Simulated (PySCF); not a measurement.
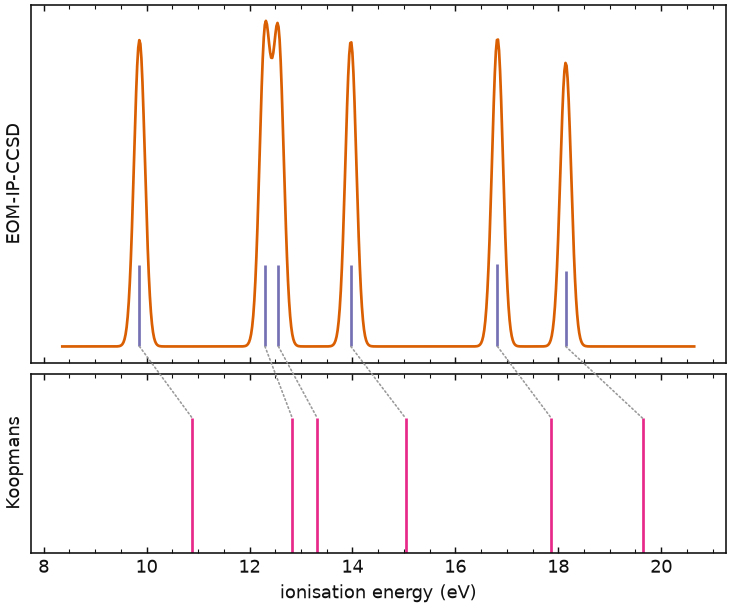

Valence photoelectron lines of SiNH₅ (silanamine), SMILES N[SiH3]: vertical EOM-IP-CCSD/aug-cc-pVDZ (frozen core, PySCF 2.14.0, at a PBE0-D3(BJ)/def2-SVP geometry (no frequency check); 6 lines, one for each of the 6 highest orbitals, so a line of a deeper orbital can be missing among them) above, Hartree-Fock orbital energies with the sign turned below, non-relativistic; dotted lines join each line to its leading orbital. Stick heights are one-hole weights (summed over degenerate lines), not cross-sections; Gaussian width 0.25 eV.

Question: What is the first vertical ionisation energy, and how far is Koopmans' value off?

Answer: 9.86 eV from the HOMO; Koopmans gives 10.89 eV, 1.03 eV too high.

Question: List the lines.

Answer:
```csv
hole,EOM-IP-CCSD (eV),Koopmans (eV),one-hole weight
HOMO,9.86,10.89,0.95
HOMO-1,12.30,12.83,0.95
HOMO-2,12.56,13.32,0.94
HOMO-3,13.97,15.04,0.94
HOMO-4,16.82,17.87,0.95
HOMO-5,18.14,19.64,0.88
```

Known limits of this run: small basis, so the lines can lie some tenths of an eV too low.

Time and hardware: the PySCF run behind this (7 atoms in its input) took 2.2 min of wall time on one thread (processor not recorded).
